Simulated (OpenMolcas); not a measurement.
## Excited-state calculation of NClO (part 2 of 2)

Continued. System: NClO (nitrosyl chloride), SMILES O=NCl. Method: FCI/STO-3G, RHF (OpenMolcas 26.06). The geometry comes from this level: GFN2-xTB.

Geometry of the input (Å):
```
O  0.9954  -0.3260  0.5127
N  0.0059  -0.5514  -0.0561
Cl -1.0013  0.8774  -0.4566
```

**What the program printed, continued**
```
      Average CI energy                            -582.10926334
      RASSCF energy for state  4                   -582.03242976
      Super-CI energy                                 0.00000000
      RASSCF energy change                            0.00000000
      Max change in MO coefficients               0.000E+00
      Max non-diagonal density matrix element     0.000E+00
      Maximum BLB matrix element                 -5.445E-03
      (orbital pair   3,  19 in symmetry   1)
      Norm of electronic gradient            1.803E-02
--

      Final state energy(ies):
      ------------------------

::    RASSCF root number  1 Total energy:   -582.23538695
::    RASSCF root number  2 Total energy:   -582.13075449
::    RASSCF root number  3 Total energy:   -582.03848217
::    RASSCF root number  4 Total energy:   -582.03242976
      Von Neumann Entropy (Root   1) =  0.71989

      Mulliken population analysis for root number:  1
      -----------------------------------------------

++    Molecular charges:
      ------------------

      Mulliken charges per centre
      ---------------------------

                O1      N2      CL3
      Total    7.9781  6.8930 17.1289

      N-E      0.0219  0.1070 -0.1289

      Total electronic charge=   32.000000

      Total            charge=   -0.000000
--

      Expectation values of various properties for root number:  1
      -----------------------------------------------------------

++    Molecular properties:
      ---------------------

      Charge (e):
                      =   -0.0000
      Dipole Moment (debye):
      Origin of the operator (angstrom)=   -0.2926    0.2732   -0.1316
                   X=  1.2769E+00               Y= -6.9017E-01               Z=  6.2833E-01           Total=  1.5816E+00
      Quadrupole Moment (debye*angstrom):
      Origin of the operator (angstrom)=   -0.2926    0.2732   -0.1316
                  XX= -2.1415E+01              XY= -1.8031E-01              XZ= -7.5927E-01              YY= -2.1727E+01
                  YZ= -2.7740E-01              ZZ= -2.0518E+01
      In traceless form (debye*angstrom)
                  XX= -2.9239E-01              XY= -2.7046E-01              XZ= -1.1389E+00              YY= -7.6090E-01
                  YZ= -4.1610E-01              ZZ=  1.0533E+00
--

      Von Neumann Entropy (Root   2) =  1.38366

      Mulliken population analysis for root number:  2
      -----------------------------------------------

++    Molecular charges:
      ------------------

      Mulliken charges per centre
      ---------------------------

                O1      N2      CL3
      Total    7.9935  7.0114 16.9952

      N-E      0.0065 -0.0114  0.0048

      Total electronic charge=   32.000000

      Total            charge=   -0.000000
--

      Expectation values of various properties for root number:  2
      -----------------------------------------------------------

++    Molecular properties:
      ---------------------

      Charge (e):
                      =   -0.0000
      Dipole Moment (debye):
      Origin of the operator (angstrom)=   -0.2926    0.2732   -0.1316
                   X=  4.8745E-01               Y=  5.8364E-02               Z=  2.7448E-01           Total=  5.6245E-01
      Quadrupole Moment (debye*angstrom):
      Origin of the operator (angstrom)=   -0.2926    0.2732   -0.1316
                  XX= -2.1363E+01              XY= -4.9251E-01              XZ= -3.3350E-01              YY= -2.0539E+01
                  YZ= -2.3724E-01              ZZ= -2.1062E+01
      In traceless form (debye*angstrom)
                  XX= -5.6227E-01              XY= -7.3876E-01              XZ= -5.0024E-01              YY=  6.7326E-01
                  YZ= -3.5586E-01              ZZ= -1.1099E-01
--

      Von Neumann Entropy (Root   3) =  1.41730

      Mulliken population analysis for root number:  3
      -----------------------------------------------

++    Molecular charges:
      ------------------

      Mulliken charges per centre
      ---------------------------

                O1      N2      CL3
      Total    8.1003  7.0785 16.8212

      N-E     -0.1003 -0.0785  0.1788

      Total electronic charge=   32.000000

      Total            charge=   -0.000000
--

      Expectation values of various properties for root number:  3
      -----------------------------------------------------------

++    Molecular properties:
      ---------------------

      Charge (e):
                      =   -0.0000
      Dipole Moment (debye):
      Origin of the operator (angstrom)=   -0.2926    0.2732   -0.1316
                   X= -8.3880E-01               Y=  1.2371E+00               Z= -3.2848E-01           Total=  1.5304E+00
      Quadrupole Moment (debye*angstrom):
      Origin of the operator (angstrom)=   -0.2926    0.2732   -0.1316
                  XX= -2.1053E+01              XY=  4.2286E-01              XZ= -9.8172E-02              YY= -2.1106E+01
                  YZ=  1.9898E-01              ZZ= -2.0825E+01
      In traceless form (debye*angstrom)
                  XX= -8.8165E-02              XY=  6.3429E-01              XZ= -1.4726E-01              YY= -1.6635E-01
                  YZ=  2.9848E-01              ZZ=  2.5451E-01
--

      Von Neumann Entropy (Root   4) =  1.67352

      Mulliken population analysis for root number:  4
      -----------------------------------------------

++    Molecular charges:
      ------------------

      Mulliken charges per centre
      ---------------------------

                O1      N2      CL3
      Total    8.0783  7.0710 16.8507

      N-E     -0.0783 -0.0710  0.1493

      Total electronic charge=   32.000000

      Total            charge=   -0.000000
--

      Expectation values of various properties for root number:  4
      -----------------------------------------------------------

++    Molecular properties:
      ---------------------

      Charge (e):
                      =   -0.0000
      Dipole Moment (debye):
      Origin of the operator (angstrom)=   -0.2926    0.2732   -0.1316
                   X= -5.7805E-01               Y=  1.1091E+00               Z= -1.9878E-01           Total=  1.2664E+00
      Quadrupole Moment (debye*angstrom):
      Origin of the operator (angstrom)=   -0.2926    0.2732   -0.1316
                  XX= -2.1469E+01              XY= -6.7947E-02              XZ= -1.2571E+00              YY= -2.1564E+01
                  YZ= -2.9183E-01              ZZ= -1.9921E+01
      In traceless form (debye*angstrom)
                  XX= -7.2683E-01              XY= -1.0192E-01              XZ= -1.8856E+00              YY= -8.6891E-01
                  YZ= -4.3775E-01              ZZ=  1.5957E+00
--

      Average orbitals are written to the RASORB file
      Natural orbitals for root   1 are written to the RASORB.1 file
      Natural orbitals for root   2 are written to the RASORB.2 file
      Natural orbitals for root   3 are written to the RASORB.3 file
      Natural orbitals for root   4 are written to the RASORB.4 file
      Spin density orbitals for root   1 are written to the SPDORB.1 file
      Spin density orbitals for root   2 are written to the SPDORB.2 file
      Spin density orbitals for root   3 are written to the SPDORB.3 file
      Spin density orbitals for root   4 are written to the SPDORB.4 file

--- Stop Module: rasscf /rc=_RC_ALL_IS_WELL_ ---
           step3.RasOrb.4 step3.rasscf.h5 step3.SpdOrb.1 step3.SpdOrb.2 step3.SpdOrb.3 step3.SpdOrb.4 xmldump
--- Module rasscf spent 11 seconds ---

--- Start Module: rassi ---

                                               &RASSI

                       available to each process: 1.9 GB of memory, 1 thread

      ********************************************************************************
      *                             General data section                             *
      ********************************************************************************

   Specific data for JOBIPH file JOBIPH
   -------------------------------------

   Header from SEWARD:

   CASSCF title (first line only):
       (No title given)

  STATE IRREP:                1
  SPIN MULTIPLICITY:          1
  ACTIVE ELECTRONS:          18
  MAX RAS1 HOLES:             0
  MAX RAS3 ELECTRONS:         0
  NR OF CONFIG:           15730

   The following data are common to all the states:
   ------------------------------------------------
   (note: frozen counts as inactive, deleted as secondary)

      Nr of irreps: 1

                 Total     No./Irrep
      Irrep                  1
                             a

      INACTIVE       7       7
      ACTIVE        12      12
      SECONDARY      0       0
      BASIS         19      19

      RAS1           0       0
      RAS2          12      12
      RAS3           0       0

        MATRIX ELEMENTS WILL BE COMPUTED FOR THE FOLLOWING ONE-ELECTRON OPERATORS, UNLESS ZERO BY SYMMETRY.
   (Herm=Hermitian, Anti=Antihermitian, Sing=Singlet operator, Trip=Triplet operator)
     MLTPL  0   1 (HERMSING)     MLTPL  1   1 (HERMSING)     MLTPL  1   2 (HERMSING)
     MLTPL  1   3 (HERMSING)     MLTPL  2   1 (HERMSING)     MLTPL  2   2 (HERMSING)
     MLTPL  2   3 (HERMSING)     MLTPL  2   4 (HERMSING)     MLTPL  2   5 (HERMSING)
     MLTPL  2   6 (HERMSING)     VELOCITY   1 (ANTISING)     VELOCITY   2 (ANTISING)
     VELOCITY   3 (ANTISING)     ANGMOM     1 (ANTISING)     ANGMOM     2 (ANTISING)
     ANGMOM     3 (ANTISING)     MLTPV  2   1 (ANTISING)     MLTPV  2   2 (ANTISING)
     MLTPV  2   3 (ANTISING)     MLTPV  2   4 (ANTISING)     MLTPV  2   5 (ANTISING)
     MLTPV  2   6 (ANTISING)

       EIGENSTATES OF A SPIN-FREE HAMILTONIAN WILL BE COMPUTED BASED ON:

  A Hamiltonian matrix computed by RASSI.

  Nr of states:                    4

   State:        1   2   3   4
  JobIph:        1   1   1   1
 Root nr:        1   2   3   4

  HAMILTONIAN MATRIX FOR THE ORIGINAL STATES:

  Diagonal, with energies
   -582.23538695   -582.13075449   -582.03848217   -582.03242976

      OVERLAP MATRIX FOR THE ORIGINAL STATES:

  Diagonal, with elements
      1.00000000      1.00000000      1.00000000      1.00000000

::    RASSI State    1     Total energy:    -582.23538695414140
::    RASSI State    2     Total energy:    -582.13075448908558
::    RASSI State    3     Total energy:    -582.03848217033897
::    RASSI State    4     Total energy:    -582.03242976390220

      ****************************************************************************************************
      *                                         Spin-free section                                        *
      *                 Note: index according to input order, order according to energy.                 *
      ****************************************************************************************************

  SPIN-FREE ENERGIES:
  (Shifted by EMIN (a.u.) =       -582.2353869541)

 SF State       Relative EMIN(au)   Rel lowest level(eV)    D:o, cm**(-1)

     1             0.0000000000        0.0000000000              0.0000
     2             0.1046324651        2.8471944205          22964.1717
     3             0.1969047838        5.3580521257          43215.6048
     4             0.2029571902        5.5227464950          44543.9545

++ Dipole transition strengths (spin-free states):
   -----------------------------------------------
     for osc. strength at least  1.00000000E-05

      From   To        Osc. strength     Einstein coefficients Ax, Ay, Az (sec-1)    Total A (sec-1)
     -----------------------------------------------------------------------------------------------
         1    2       1.13113978E-03  9.16494499E+04  3.50080415E+03  3.02737041E+05  3.97887295E+05
         1    3       2.88275792E-04  8.27182583E+04  3.15965260E+03  2.73235473E+05  3.59113384E+05
         1    4       7.71502372E-04  7.80285679E+05  1.86128412E+04  2.22175044E+05  1.02107356E+06
         2    3       7.12863297E-04  1.30700682E+05  1.86798150E+04  4.56309058E+04  1.95011403E+05
         2    4       1.22828762E-04  8.78832747E+03  3.35694468E+02  2.90296588E+04  3.81536807E+04
     -----------------------------------------------------------------------------------------------
--

++ Velocity transition strengths (spin-free states):
   -------------------------------------------------
     for osc. strength at least  1.00000000E-05

      From   To        Osc. strength     Einstein coefficients Ax, Ay, Az (sec-1)    Total A (sec-1)
     -----------------------------------------------------------------------------------------------
         1    2       3.50084461E-02  2.83652373E+06  1.08348867E+05  9.36962311E+06  1.23144957E+07
         1    3       8.66175257E-04  2.48541538E+05  9.49373129E+03  8.20983978E+05  1.07901925E+06
         1    4       7.64263624E-03  5.50707574E+05  9.55847124E+06  5.75291127E+03  1.01149317E+07
         2    3       6.78442388E-04  6.92332299E+04  1.04250343E+05  1.21116215E+04  1.85595194E+05
         2    4       6.23703039E-04  4.46255946E+04  1.70459798E+03  1.47407546E+05  1.93737738E+05
         3    4       2.55906999E-03  6.93775575E+02  2.65006764E+01  2.29168386E+03  3.01196011E+03
     -----------------------------------------------------------------------------------------------
--

++ Length and velocity gauge comparison (spin-free states):
   --------------------------------------------------------

 --------------------------------------------------
 A comparison between the dipole oscillator strengths in
 length and velocity gauge will be performed

     All dipole oscillator differences above the tolerance of   1.00000000E-01  will be printed

 Due to basis set deficiency these oscillator may be problematic

 The tolerance is defined as ABS(1-O_l/O_v)
 O_l : dipole oscillator strength in length gauge
 O_p : dipole oscillator strength in velocity gauge
 --------------------------------------------------

  Problematic transitions have been found

      From   To       Difference (%) Osc. st. (len.) Osc. st. (vel.)
     ---------------------------------------------------------------
         1    2            96.768952  1.13113978E-03  3.50084461E-02
         1    3            66.718538  2.88275792E-04  8.66175257E-04
         1    4            89.905285  7.71502372E-04  7.64263624E-03
         2    4            80.306531  1.22828762E-04  6.23703039E-04
         3    4      --------------- below threshold  2.55906999E-03
     ---------------------------------------------------------------

 Number of problematic transitions =                     5

--

 Electric-dipole - electric-octupole not included
 Electric-dipole - magnetic-quadrupole not included

      ****************************************************************************************************
      *                                    Special properties section                                    *
      ****************************************************************************************************

--- Stop Module: rassi /rc=_RC_ALL_IS_WELL_ ---
--- Module rassi spent 47 seconds ---

.##################.
.# Happy landing! #.
.##################.

    Timing: Wall=59.69 User=56.21 System=3.46
```

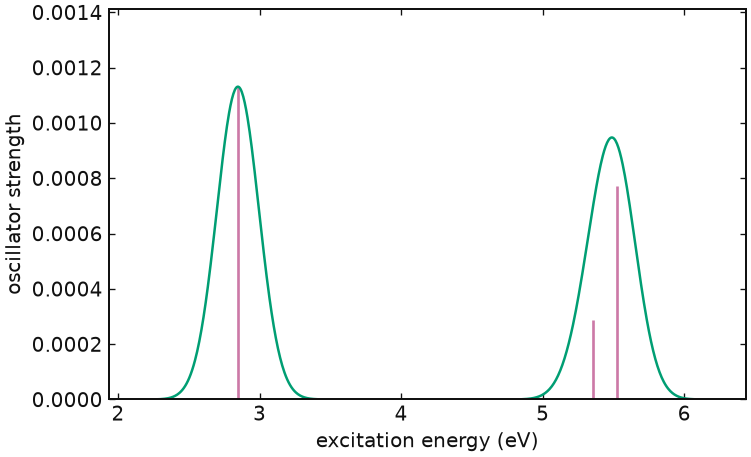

*Computed excitations as sticks (degenerate states added up, dark ones marked on the axis), with a Gaussian envelope of 0.35 eV full width at half maximum, scaled to the tallest.*

Of the 3 states the lowest lies at 2.85 eV (f = 0.001); the strongest line is at 2.85 eV, or 435 nm (f = 0.001).

Time and hardware: the OpenMolcas run behind this (3 atoms in its input) took 60 s of wall time on one thread of Arm Neoverse V2. Launch command: `pymolcas step3.inp > step3.log`. The host was shared, so the time is rough.
